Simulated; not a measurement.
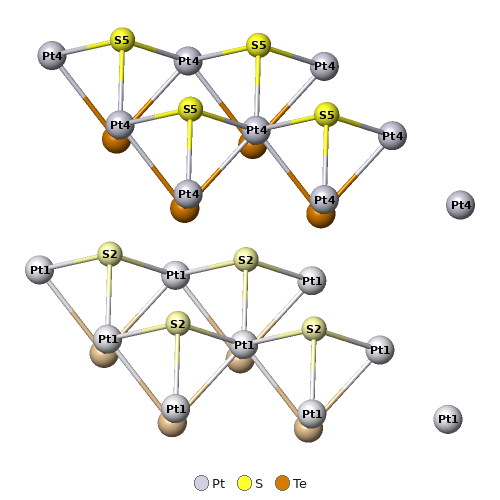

The system is a bilayer of two TePtS sheets of the 1H type (6 atoms in the cell); the picture shows the structure at the first grid point; the lower layer is drawn fainter. The upper layer of a bilayer is slid over the lower one; relaxed at each slide: nothing; the origin of the map has Te6 above S2; the distance between the facing planes is held at 3.64 Å. Places are given modulo a cell vector. The map is drawn in real space over the plane of the slide. The grid has 6 × 6 points; 10 points were computed and 26 follow by symmetry. Energies: meV/Å², counted from the lowest grid point. At a held distance the lowest stacking need not be the one that binds best once the distance relaxes. Method: DFT PBE+D3(BJ), scalar-relativistic, plane waves, PAW. Settings: cutoff 420 eV, k-mesh 9×9×1, gaussian smearing 0.1 eV, no spin polarisation.

Its coordinates:

```xyz
6
Lattice="3.5499 0.0000 0.0000 -1.7749 3.0743 0.0000 0.0000 0.0000 23.7559" Properties=species:S:1:pos:R:3 pbc="T T T"
Pt    0.0000    0.0000    6.3472
S     0.0000    2.0495    7.6280
Te    0.0000    2.0495    4.5000
Pt    0.0000    0.0000   13.1152
S     0.0000    2.0495   14.3959
Te    0.0000    2.0495   11.2680
```

Range: slide of the upper layer along the first cell vector from 0.000 to 0.833; slide of the upper layer along the second cell vector from 0.000 to 0.833.

Question: What will the energy surface look like?

Answer: The lowest grid point is at (0/6, 0/6) of the cell vectors. There is a further well near (2/6, 4/6) of the cell vectors (0.06 meV/Å² above the lowest at that grid point). The highest grid point, (4/6, 2/6) of the cell vectors, lies 0.75 meV/Å² above the lowest. On the interpolated surface the easiest way out of the lowest well to the well at (2/6, 4/6) of the cell vectors passes a barrier of about 0.11 meV/Å². Facing atoms of the upper layer at the lowest point: Te above S, the Pt behind them above Pt; at the highest: Te above Pt of a deeper plane.

```tsv
second ↓, first →	0/6	1/6	2/6	3/6	4/6	5/6
5/6	0.09	0.10	0.14	0.14	0.10	0.09
4/6	0.28	0.14	0.06	0.14	0.28	0.34
3/6	0.39	0.14	0.14	0.39	0.60	0.60
2/6	0.28	0.10	0.28	0.60	0.75	0.60
1/6	0.09	0.09	0.34	0.60	0.60	0.34
0/6	0.00	0.09	0.28	0.39	0.28	0.09
```

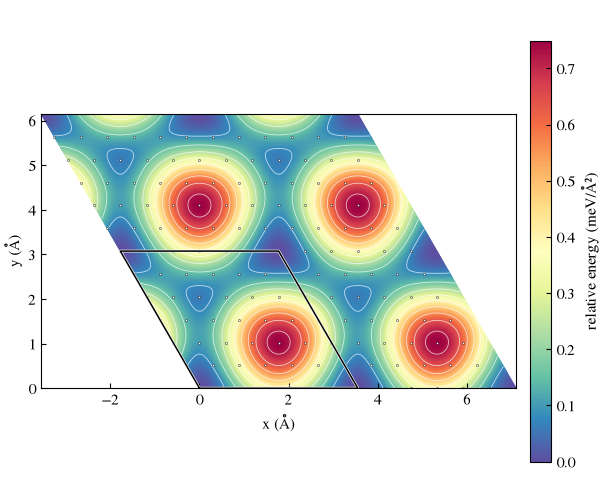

In the figure: a smooth colour map with a few white contour lines, dots at the grid points, the outline of one cell of the 2 × 2 shown. Between grid points the surface is interpolated.

Each point was launched as `dft run input.yaml --threads 1 --pin off --max-ram 3072MiB --backend cpu --events-out ev --progress --plain --runs-dir out`. The whole map (10 points run) took 9.5 min on 1 thread of Arm Neoverse N1, with other jobs on the host.
